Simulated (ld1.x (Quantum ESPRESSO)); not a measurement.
# An ultrasoft potential for Ni, from input to tests, part 2 of 2

Do these settings give a usable potential? It is generated, then checked for transferability, scattering, ghosts and hardness.

ld1.x (Quantum ESPRESSO) 7.5; PBEsol, scalar-relativistic. Earlier steps stand in the parts before.

## (3) Testing the new file in other configurations

Ni.test.in reads:

```
 &input
   title='Ni', zed=28., rel=1, dft='PBESOL', iswitch=2,
   config='[Ar] 3d8 4s2 4p0'
 /
 &test
   file_pseudo='Ni.UPF', nconf=8,
   configts(1)='3s2 3p6 3d8 4s2 4p0',
   configts(2)='3s2 3p6 3d8 4s1 4p0',
   configts(3)='3s2 3p6 3d8 4s0 4p0',
   configts(4)='3s2 3p6 3d7 4s0 4p0',
   configts(5)='3s2 3p6 3d9 4s1 4p0',
   configts(6)='3s1 3p6 3d8 4s2 4p0',
   configts(7)='3s2 3p6 3d7 4s2 4p1',
   configts(8)='3s2 3p6 3d8 4s0 4p2'
 /
```

Run with:

```bash
ld1.x < Ni.test.in > Ni.test.out
```

Ni.test.out, the pseudopotential blocks:

```text
     ---------------------- Testing the pseudopotential ----------------------

     Ni
     scalar relativistic calculation

     atomic number is 28.00   valence charge is 18.00
     dft =PBESOL   lsd =0 sic =0 latt =0  beta=0.20 tr2=1.0E-14
     mesh =1195 r(mesh) =  98.77016 xmin = -7.00 dx = 0.01250

     n l     nl             e AE (Ry)        e PS (Ry)    De AE-PS (Ry)
     1 0     3S   1( 2.00)       -8.14198       -8.14190       -0.00007
     2 1     3P   1( 6.00)       -5.23711       -5.23704       -0.00007
     3 2     3D   1( 8.00)       -0.65417       -0.65414       -0.00003
     2 0     4S   1( 2.00)       -0.41616       -0.41614       -0.00001
     3 1     4P   1( 0.00)       -0.08762       -0.08762       -0.00001

     eps = 7.4E-15  iter =  7

     Etot =   -3038.473244 Ry,   -1519.236622 Ha,  -41340.534517 eV
     Etotps =  -345.409771 Ry,    -172.704886 Ha,   -4699.539352 eV

     Ekin =     140.603090 Ry,      70.301545 Ha,    1913.002491 eV
     Encl =    -737.546777 Ry,    -368.773388 Ha,  -10034.835106 eV
     Ehrt =     301.927716 Ry,     150.963858 Ha,    4107.935854 eV
     Ecxc =     -33.049578 Ry,     -16.524789 Ha,    -449.662411 eV
     (Ecc =      -0.002147 Ry,      -0.001073 Ha,      -0.029206 eV)
     Epseu=     -17.344223 Ry,      -8.672112 Ha,    -235.980181 eV

     ---------------------- End of pseudopotential test ----------------------

     ---------------------- Testing the pseudopotential ----------------------

     Ni
     scalar relativistic calculation

     atomic number is 28.00   valence charge is 18.00
     dft =PBESOL   lsd =0 sic =0 latt =0  beta=0.20 tr2=1.0E-14
     mesh =1195 r(mesh) =  98.77016 xmin = -7.00 dx = 0.01250

     n l     nl             e AE (Ry)        e PS (Ry)    De AE-PS (Ry)
     1 0     3S   1( 2.00)       -8.81180       -8.81215        0.00034
     2 1     3P   1( 6.00)       -5.90798       -5.90837        0.00039
     3 2     3D   1( 8.00)       -1.31961       -1.31991        0.00029
     2 0     4S   1( 1.00)       -0.96845       -0.96837       -0.00007
     3 1     4P   1( 0.00)       -0.55314       -0.55294       -0.00020

     eps = 4.4E-15  iter = 10

     Etot =   -3037.787020 Ry,   -1518.893510 Ha,  -41331.197968 eV
     Etotps =  -344.723522 Ry,    -172.361761 Ha,   -4690.202452 eV
     dEtot_ae =       0.686224 Ry
     dEtot_ps =       0.686250 Ry,   Delta E=      -0.000026 Ry

     Ekin =     140.026361 Ry,      70.013181 Ha,    1905.155699 eV
     Encl =    -725.571294 Ry,    -362.785647 Ha,   -9871.900370 eV
     Ehrt =     290.284741 Ry,     145.142370 Ha,    3949.525099 eV
     Ecxc =     -32.666023 Ry,     -16.333012 Ha,    -444.443889 eV
     (Ecc =      -0.002147 Ry,      -0.001073 Ha,      -0.029206 eV)
     Epseu=     -16.797306 Ry,      -8.398653 Ha,    -228.538991 eV

     ---------------------- End of pseudopotential test ----------------------

     ---------------------- Testing the pseudopotential ----------------------

     Ni
     scalar relativistic calculation

     atomic number is 28.00   valence charge is 18.00
     dft =PBESOL   lsd =0 sic =0 latt =0  beta=0.20 tr2=1.0E-14
     mesh =1195 r(mesh) =  98.77016 xmin = -7.00 dx = 0.01250

     n l     nl             e AE (Ry)        e PS (Ry)    De AE-PS (Ry)
     1 0     3S   1( 2.00)       -9.58546       -9.58718        0.00173
     2 1     3P   1( 6.00)       -6.68239       -6.68434        0.00195
     3 2     3D   1( 8.00)       -2.08291       -2.08405        0.00114
     2 0     4S   1( 0.00)       -1.57641       -1.57637       -0.00004
     3 1     4P   1( 0.00)       -1.08772       -1.08687       -0.00086

     eps = 3.7E-15  iter = 11

     Etot =   -3036.518386 Ry,   -1518.259193 Ha,  -41313.937317 eV
     Etotps =  -343.454836 Ry,    -171.727418 Ha,   -4672.941102 eV
     dEtot_ae =       1.954858 Ry
     dEtot_ps =       1.954935 Ry,   Delta E=      -0.000077 Ry

     Ekin =     138.804521 Ry,      69.402261 Ha,    1888.531717 eV
     Encl =    -711.721726 Ry,    -355.860863 Ha,   -9683.467387 eV
     Ehrt =     277.539070 Ry,     138.769535 Ha,    3776.111422 eV
     Ecxc =     -32.277802 Ry,     -16.138901 Ha,    -439.161873 eV
     (Ecc =      -0.002147 Ry,      -0.001073 Ha,      -0.029206 eV)
     Epseu=     -15.798900 Ry,      -7.899450 Ha,    -214.954981 eV

     ---------------------- End of pseudopotential test ----------------------

     ---------------------- Testing the pseudopotential ----------------------

     Ni
     scalar relativistic calculation

     atomic number is 28.00   valence charge is 18.00
     dft =PBESOL   lsd =0 sic =0 latt =0  beta=0.20 tr2=1.0E-14
     mesh =1195 r(mesh) =  98.77016 xmin = -7.00 dx = 0.01250

     n l     nl             e AE (Ry)        e PS (Ry)    De AE-PS (Ry)
     1 0     3S   1( 2.00)      -11.04312      -11.05146        0.00834  !
     2 1     3P   1( 6.00)       -8.12347       -8.13336        0.00989  !
     3 2     3D   1( 7.00)       -3.45662       -3.45901        0.00239
     2 0     4S   1( 0.00)       -2.43992       -2.44247        0.00255
     3 1     4P   1( 0.00)       -1.84973       -1.84745       -0.00228

     eps = 4.3E-15  iter = 13

     Etot =   -3033.766837 Ry,   -1516.883419 Ha,  -41276.500594 eV
     Etotps =  -340.701383 Ry,    -170.350691 Ha,   -4635.478459 eV
     dEtot_ae =       4.706407 Ry
     dEtot_ps =       4.708389 Ry,   Delta E=      -0.001982 Ry

     Ekin =     135.274344 Ry,      67.637172 Ha,    1840.501208 eV
     Encl =    -684.473762 Ry,    -342.236881 Ha,   -9312.739952 eV
     Ehrt =     255.204648 Ry,     127.602324 Ha,    3472.236123 eV
     Ecxc =     -30.966100 Ry,     -15.483050 Ha,    -421.315253 eV
     (Ecc =      -0.002147 Ry,      -0.001073 Ha,      -0.029206 eV)
     Epseu=     -15.740513 Ry,      -7.870256 Ha,    -214.160585 eV

     ---------------------- End of pseudopotential test ----------------------

     ---------------------- Testing the pseudopotential ----------------------

     Ni
     scalar relativistic calculation

     atomic number is 28.00   valence charge is 18.00
     dft =PBESOL   lsd =0 sic =0 latt =0  beta=0.20 tr2=1.0E-14
     mesh =1195 r(mesh) =  98.77016 xmin = -7.00 dx = 0.01250

     n l     nl             e AE (Ry)        e PS (Ry)    De AE-PS (Ry)
     1 0     3S   1( 2.00)       -7.77052       -7.76992       -0.00061
     2 1     3P   1( 6.00)       -4.87533       -4.87464       -0.00069
     3 2     3D   1( 9.00)       -0.34286       -0.34293        0.00007
     2 0     4S   1( 1.00)       -0.33024       -0.33000       -0.00024
     3 1     4P   1( 0.00)       -0.05116       -0.05107       -0.00009

     eps = 8.6E-15  iter = 16

     Etot =   -3038.591457 Ry,   -1519.295729 Ha,  -41342.142892 eV
     Etotps =  -345.528205 Ry,    -172.764103 Ha,   -4701.150728 eV
     dEtot_ae =      -0.118213 Ry
     dEtot_ps =      -0.118434 Ry,   Delta E=       0.000220 Ry

     Ekin =     141.467725 Ry,      70.733863 Ha,    1924.766456 eV
     Encl =    -744.714710 Ry,    -372.357355 Ha,  -10132.359805 eV
     Ehrt =     307.767387 Ry,     153.883694 Ha,    4187.388627 eV
     Ecxc =     -33.537770 Ry,     -16.768885 Ha,    -456.304608 eV
     (Ecc =      -0.002147 Ry,      -0.001073 Ha,      -0.029206 eV)
     Epseu=     -16.510838 Ry,      -8.255419 Ha,    -224.641398 eV

     ---------------------- End of pseudopotential test ----------------------

     ---------------------- Testing the pseudopotential ----------------------

     Ni
     scalar relativistic calculation

     atomic number is 28.00   valence charge is 18.00
     dft =PBESOL   lsd =0 sic =0 latt =0  beta=0.20 tr2=1.0E-14
     mesh =1195 r(mesh) =  98.77016 xmin = -7.00 dx = 0.01250

     n l     nl             e AE (Ry)        e PS (Ry)    De AE-PS (Ry)
     1 0     3S   1( 1.00)       -9.41915       -9.42616        0.00702  !
     2 1     3P   1( 6.00)       -6.49896       -6.50684        0.00788  !
     3 2     3D   1( 8.00)       -1.83955       -1.84192        0.00237
     2 0     4S   1( 2.00)       -1.11168       -1.11289        0.00121
     3 1     4P   1( 0.00)       -0.64636       -0.64349       -0.00287

     eps = 9.9E-15  iter = 10

     Etot =   -3029.718043 Ry,   -1514.859021 Ha,  -41221.413939 eV
     Etotps =  -336.649677 Ry,    -168.324839 Ha,   -4580.352200 eV
     dEtot_ae =       8.755201 Ry
     dEtot_ps =       8.760094 Ry,   Delta E=      -0.004893 Ry

     Ekin =     147.330075 Ry,      73.665038 Ha,    2004.527794 eV
     Encl =    -713.304965 Ry,    -356.652483 Ha,   -9705.008463 eV
     Ehrt =     281.113735 Ry,     140.556867 Ha,    3824.747208 eV
     Ecxc =     -31.797187 Ry,     -15.898593 Ha,    -432.622764 eV
     (Ecc =      -0.002147 Ry,      -0.001073 Ha,      -0.029206 eV)
     Epseu=     -19.991335 Ry,      -9.995668 Ha,    -271.995976 eV

     ---------------------- End of pseudopotential test ----------------------

     ---------------------- Testing the pseudopotential ----------------------

     Ni
     scalar relativistic calculation

     atomic number is 28.00   valence charge is 18.00
     dft =PBESOL   lsd =0 sic =0 latt =0  beta=0.20 tr2=1.0E-14
     mesh =1195 r(mesh) =  98.77016 xmin = -7.00 dx = 0.01250

     n l     nl             e AE (Ry)        e PS (Ry)    De AE-PS (Ry)
     1 0     3S   1( 2.00)       -8.75066       -8.75418        0.00352
     2 1     3P   1( 6.00)       -5.83227       -5.83709        0.00482
     3 2     3D   1( 7.00)       -1.19199       -1.19082       -0.00116
     2 0     4S   1( 2.00)       -0.59447       -0.59537        0.00091
     3 1     4P   1( 1.00)       -0.19200       -0.19157       -0.00042

     eps = 9.0E-15  iter = 16

     Etot =   -3037.695744 Ry,   -1518.847872 Ha,  -41329.956093 eV
     Etotps =  -344.632643 Ry,    -172.316321 Ha,   -4688.965976 eV
     dEtot_ae =       0.777500 Ry
     dEtot_ps =       0.777129 Ry,   Delta E=       0.000371 Ry

     Ekin =     139.957262 Ry,      69.978631 Ha,    1904.215552 eV
     Encl =    -725.764236 Ry,    -362.882118 Ha,   -9874.525478 eV
     Ehrt =     292.433652 Ry,     146.216826 Ha,    3978.762522 eV
     Ecxc =     -32.300273 Ry,     -16.150136 Ha,    -439.467596 eV
     (Ecc =      -0.002147 Ry,      -0.001073 Ha,      -0.029206 eV)
     Epseu=     -18.959047 Ry,      -9.479524 Ha,    -257.950976 eV

     ---------------------- End of pseudopotential test ----------------------

     ---------------------- Testing the pseudopotential ----------------------

     Ni
     scalar relativistic calculation

     atomic number is 28.00   valence charge is 18.00
     dft =PBESOL   lsd =0 sic =0 latt =0  beta=0.20 tr2=1.0E-14
     mesh =1195 r(mesh) =  98.77016 xmin = -7.00 dx = 0.01250

     n l     nl             e AE (Ry)        e PS (Ry)    De AE-PS (Ry)
     1 0     3S   1( 2.00)       -8.41185       -8.41769        0.00584  !
     2 1     3P   1( 6.00)       -5.50764       -5.51459        0.00695  !
     3 2     3D   1( 8.00)       -0.91605       -0.91845        0.00240
     2 0     4S   1( 0.00)       -0.57760       -0.57878        0.00118
     3 1     4P   1( 2.00)       -0.20744       -0.20728       -0.00017

     eps = 5.9E-15  iter = 19

     Etot =   -3037.771887 Ry,   -1518.885944 Ha,  -41330.992073 eV
     Etotps =  -344.707301 Ry,    -172.353651 Ha,   -4689.981758 eV
     dEtot_ae =       0.701357 Ry
     dEtot_ps =       0.702470 Ry,   Delta E=      -0.001114 Ry

     Ekin =     140.885739 Ry,      70.442869 Ha,    1916.848130 eV
     Encl =    -732.630720 Ry,    -366.315360 Ha,   -9967.948749 eV
     Ehrt =     297.243342 Ry,     148.621671 Ha,    4044.201699 eV
     Ecxc =     -32.855034 Ry,     -16.427517 Ha,    -447.015510 eV
     (Ecc =      -0.002147 Ry,      -0.001073 Ha,      -0.029206 eV)
     Epseu=     -17.350629 Ry,      -8.675314 Ha,    -236.067328 eV

     ---------------------- End of pseudopotential test ----------------------
```

Excitation and ionisation energies from 3s2 3p6 3d8 4s2 4p0, with the error of the potential. The frozen-core shift comes from a second all-electron run, not shown, with the core orbitals held at their reference shape; it is that run's ΔE less the relaxed one.

```csv
valence configuration,charge,ΔE all-electron (eV),error AE − PS (meV),frozen-core shift (meV)
3s2 3p6 3d8 4s1 4p0,+1,9.337,-0.4,+1.1
3s2 3p6 3d8 4s0 4p0,+2,26.597,-1.0,+3.0
3s2 3p6 3d7 4s0 4p0,+3,64.034,-27,-0.4
3s2 3p6 3d9 4s1 4p0,0,-1.608,+3.0,+3.4
3s1 3p6 3d8 4s2 4p0,+1,119.121,-67,+18
3s2 3p6 3d7 4s2 4p1,0,10.578,+5.0,-4.0
3s2 3p6 3d8 4s0 4p2,0,9.542,-15,+1.2
```

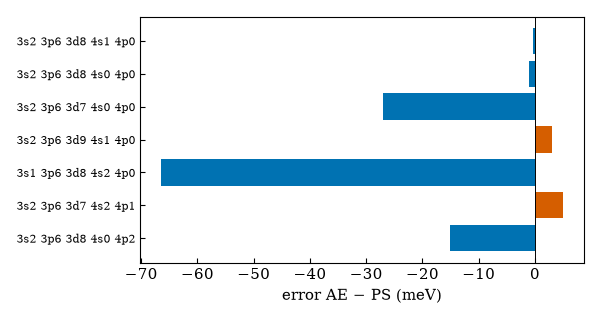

Error of the potential in each test configuration.

## (4) Logarithmic derivatives

Taken from the files of the generation run. The phase is arctan(r·u′/u) with u = r·R, unwrapped, with energies in Ry. A pole is an energy at which the radial function vanishes at the test radius. The pseudo phase is shifted by a multiple of π to meet the all-electron one at the reference energy. Levels narrower than the energy grid can be missing from the poles. Left out: s, where the overlap operator is not positive , so their phases aren't trusted. The last column is the largest difference on the grid between −1 and +1 Ry.

```tsv
channel	radius (bohr)	reference (Ry)	poles AE	poles PS	window around the reference with phases within 0.05 rad (Ry)	largest difference near zero (rad)
p	1.35	-0.09	-4.11	-4.11	below 4.9	0.000
d	1.35	-0.65	0.94	0.94	the whole range	0.000
```

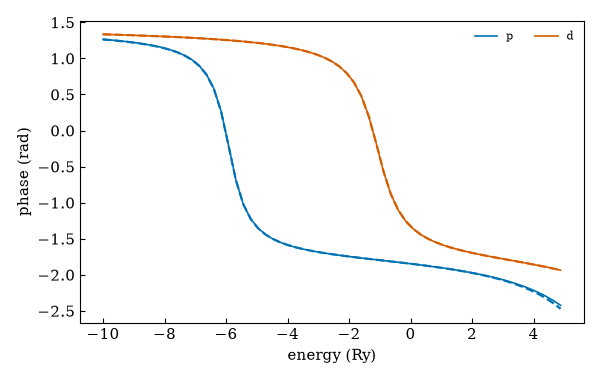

All-electron (solid) and pseudo (dashed) phases against energy.

## (5) Cutoff and ghost test in a Bessel basis

This step uses the generator's waves and projectors in a separate script. Basis: spherical Bessel functions vanishing at 20 bohr, q² up to the cutoff; potential fixed at the reference.

No cutoffs are read. The overlap operator is not positive in s (lowest eigenvalue -0.005), so the test is not defined there. The ghost test is not conclusive.

## (6) Results

This closing draws on all 2 parts.

```
                                                quantity                             value
                                                 cutoffs                    not determined
                                            bound ghosts                    not determined
                            largest test error (AE − PS)  -67 meV, for 3s1 3p6 3d8 4s2 4p0
largest phase difference near zero energy, channels read                         0.000 rad
         lowest eigenvalue of the overlap (Bessel basis)                        -0.005 (s)
               density cutoff estimated by the generator                            942 Ry
```

In words: The overlap operator is not positive definite in s, so a plane-wave run would break down once the basis is large enough. The worst unpolarised test, 3s1 3p6 3d8 4s2 4p0, is off by 67 meV on 119.1 eV; by total energies transferability rates as fair. That test lies far up in energy; among those under 40 eV, nearer to bonding, the largest error is 15 meV. No cutoffs are read. Ghosts could not be judged. Near zero energy the phases of the channels with partial waves that could be evaluated agree within 0.001 rad. All of this concerns the isolated atom, not yet a solid.

The run behind this took 3.2 s (wall time) on one thread of Arm Neoverse V1. The machine was shared, so the time is rough.
